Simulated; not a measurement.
# Hf/SiC/Hf, plane by plane

A film of SiC between Hf on both sides, with empty space beyond the electrodes. The picture shows the structure after relaxing the atoms with PBE.

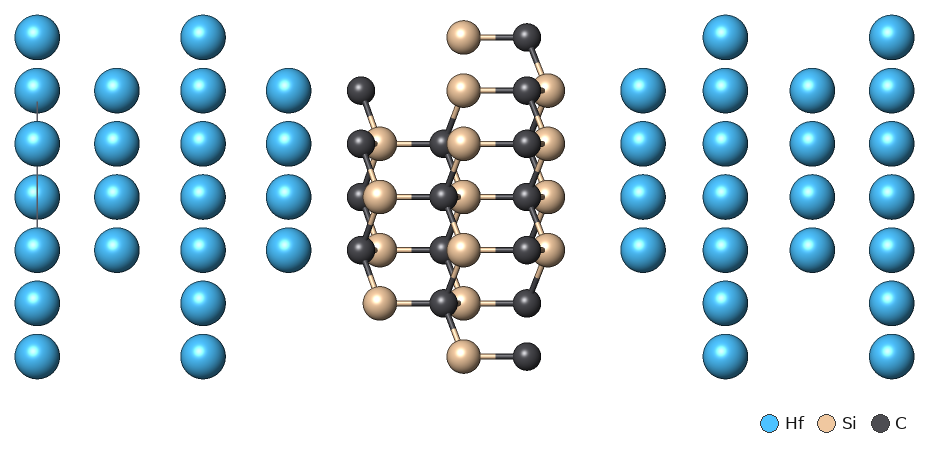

SiC has the zinc-blende structure here. Left to right the picture shows four planes of Hf, six planes that each hold Si or C, and four planes of Hf. From its first to its last plane the SiC film measures 5.62 Å. Next to it the electrodes' nearest planes stand 2.18 Å away on the left and 2.86 Å on the right. To share one net in the plane, the materials are stretched (+) or compressed (−) along the interface: SiC by +3.3 %.

| plane | atoms | distance to the next (Å) |
| --- | --- | --- |
| 1 | 1 Hf | 2.40 |
| 2 | 1 Hf | 2.59 |
| 3 | 1 Hf | 2.57 |
| 4 | 1 Hf | 2.18 |
| 5 | 1 C | 0.57 |
| 6 | 1 Si | 1.92 |
| 7 | 1 C | 0.60 |
| 8 | 1 Si | 1.90 |
| 9 | 1 C | 0.63 |
| 10 | 1 Si | 2.86 |
| 11 | 1 Hf | 2.48 |
| 12 | 1 Hf | 2.62 |
| 13 | 1 Hf | 2.39 |
| 14 | 1 Hf |  |

Cost of the run (relaxation of atoms, PBE, Hf8Si3C3, 14 atoms, k-mesh 8×8×1, cutoff 420 eV): 67 s of wall time on 4 threads of Arm Neoverse V1, shared host.
